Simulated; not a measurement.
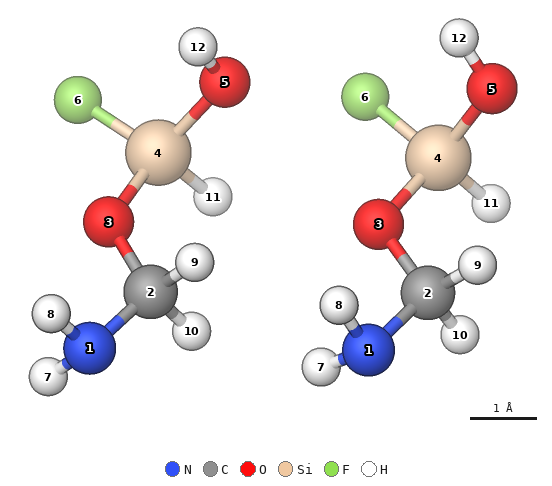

Two geometries of CH6FNO2Si (coarse preliminary run), drawn at one scale. One is the start of a relaxation, the other its converged end. A ball-and-stick model, seen from a free direction.

Computed with an electronic-structure code, RKS PBE-D4/def2-SVP. (force threshold 0.03 eV/Å; at most 200 steps)

Q: Which one is relaxed?

A: The left one is the relaxed one. The start comes from a force field. Over 9 accepted moves (10 points after the start) the energy falls by 37.4 kJ/mol. Largest force component: 3.2 eV/Å at the start, 0.024 eV/Å at the end. The line search rejected the trial step at point 5 of the run, counted from 0. The largest move after the best rigid fit is that of H12, 0.29 Å. By element the largest moves are H 0.29 Å, O 0.28 Å, F 0.18 Å, Si 0.14 Å, C 0.13 Å, N 0.06 Å. Near-neighbour distances that change, for instance: Si4–H11 1.422 → 1.489 Å, N1–C2 1.486 → 1.421 Å, Si4–O5 1.611 → 1.663 Å, Si4–F6 1.672 → 1.630 Å. Among the angles between lasting bonds that change: C2–O3–Si4 113.8° → 125.7°, C2–N1–H8 101.9° → 110.7°, O5–Si4–H11 113.8° → 105.8°. Among other motions, groups turn about Si4–O5 by about 25°.

Timing: the run behind this (12 atoms in its input) needed 19 s of wall time on 4 threads of Arm Neoverse V1. Launch command: `dft run in.yaml --threads 4 --pin off --events-out ev --progress --plain --max-ram 10444MiB`. The host was shared, and the program was a development build.
